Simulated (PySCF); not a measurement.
# UB2PLYP/cc-pVDZ run of SiNH2F2 (SMILES [NH][SiH](F)F)

What is the vertical ionisation energy of SiNH2F2 at UB2PLYP/cc-pVDZ? Input form: a Python script.

Program for the calculation: PySCF 2.14.0.

**1. Starting point**

SiNH2F2: 6 atoms, total charge 0, spin state doublet. As SMILES, `[NH][SiH](F)F`. The shape is that of a PBE0-D4/def2-TZVP optimisation. This is one conformer, not always the lowest.

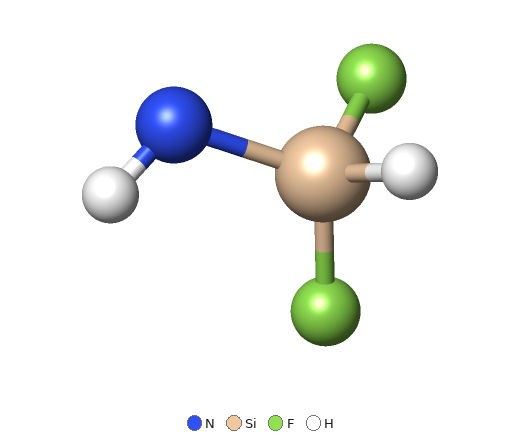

The structure, seen from a chosen angle (nitrogen blue, silicon light orange, fluorine green, hydrogen white).

**2. A single-point energy at UB2PLYP/cc-pVDZ**

Contents of job.py:

```python
# [NH][SiH](F)F
from pyscf import gto, dft, mp

mol = gto.M(
    atom='''
N     -0.025400     1.001700    -0.903700
Si     0.188000    -0.244900     0.273000
F      1.578700    -0.941400    -0.004700
F     -0.908600    -1.390200     0.207400
H     -0.977800     1.156700    -1.236500
H      0.187200     0.354100     1.618300
''',
    max_memory=1860,
    spin=1,
    verbose=3,
    basis='cc-pvdz',
)

ks = dft.UKS(mol)
ks.xc = '0.53*HF + 0.47*B88, 0.73*LYP'
ks.grids.level = 8
ks.conv_tol = 1e-10
ks.kernel()
if not ks.converged:
    ks = ks.newton().run(ks.mo_coeff, ks.mo_occ)

pt = mp.MP2(ks, frozen=8).run()
energy = ks.e_tot + 0.27 * pt.e_corr
print('PT2 part  %.8f' % (0.27 * pt.e_corr))
print('E = %.10f Eh' % energy)
```

Command:

```sh
$ OMP_NUM_THREADS=1 python job.py
```

The program printed:

```text
WARN: HOMO -0.27971221271576 >= LUMO -0.279712212715761

converged SCF energy = -544.680901810074  <S^2> = 0.75411287  2S+1 = 2.0041087
E(UMP2) = -545.396564900936  E_corr = -0.715663090862433
E(SCS-UMP2) = -545.377074929247  E_corr = -0.696173119173496
PT2 part  -0.19322903
E = -544.8741308446 Eh
```

It took 59 s on 1 thread of Arm Neoverse V2, shared host; peak memory 0.39 GiB.

**3. The singlet cation**

Contents of job.py:

```python
from pyscf import gto, dft, mp

molecule = gto.Mole()
molecule.atom = [
    ('N', (-0.025400, 1.001700, -0.903700)),
    ('Si', (0.188000, -0.244900, 0.273000)),
    ('F', (1.578700, -0.941400, -0.004700)),
    ('F', (-0.908600, -1.390200, 0.207400)),
    ('H', (-0.977800, 1.156700, -1.236500)),
    ('H', (0.187200, 0.354100, 1.618300)),
]
molecule.basis = 'cc-pvdz'
molecule.verbose = 3
molecule.charge = 1
molecule.max_memory = 1860
molecule.build()

mf = dft.RKS(molecule, xc='0.53*HF + 0.47*B88, 0.73*LYP')
mf.grids.level = 8
mf.conv_tol = 1e-10
mf.kernel()
if not mf.converged:
    mf = mf.newton().run(mf.mo_coeff, mf.mo_occ)

pt = mp.MP2(mf, frozen=8).run()
e_final = mf.e_tot + 0.27 * pt.e_corr
print('PT2 part  %.8f' % (0.27 * pt.e_corr))
print('E = %.10f Eh' % e_final)
```

Command:

```sh
$ OMP_NUM_THREADS=1 python job.py
```

The program printed:

```text
converged SCF energy = -544.225014708191
E(RMP2) = -544.945248677513  E_corr = -0.720233969321749
E(SCS-RMP2) = -544.931214785724  E_corr = -0.706200077532844
PT2 part  -0.19446317
E = -544.4194778799 Eh
```

Wall time 32 s (1 thread of Arm Neoverse V2, shared host); peak memory 0.37 GiB.

**4. Results**

Level: UB2PLYP/cc-pVDZ, 8 core orbitals frozen.

| quantity | value |
| --- | --- |
| doublet SiNH2F2: total energy | -544.87413 Eh |
| doublet SiNH2F2: dipole moment (SCF part) | 2.05 D |
| doublet SiNH2F2: HOMO energy (SCF part's orbitals) (highest over α and β) | -10.02 eV |
| doublet SiNH2F2: LUMO energy (SCF part's orbitals) (lowest over α and β) | -1.87 eV |
| doublet SiNH2F2: ⟨S²⟩ | 0.754 |
| singlet cation: total energy | -544.41948 Eh |
| singlet cation: HOMO energy (SCF part's orbitals) | -18.96 eV |
| singlet cation: LUMO energy (SCF part's orbitals) | -13.28 eV |
| singlet cation: HOMO–LUMO gap (SCF part's orbitals) | 5.68 eV |
| vertical ionisation energy (to the singlet cation) | 12.372 eV |

Removing an electron at fixed nuclei costs 12.37 eV (1194 kJ/mol). Only the singlet of the ionised species was computed; a triplet could lie lower. Mulliken charges (doublet SiNH2F2) run from -0.35 on F4 to +0.97 on Si2.
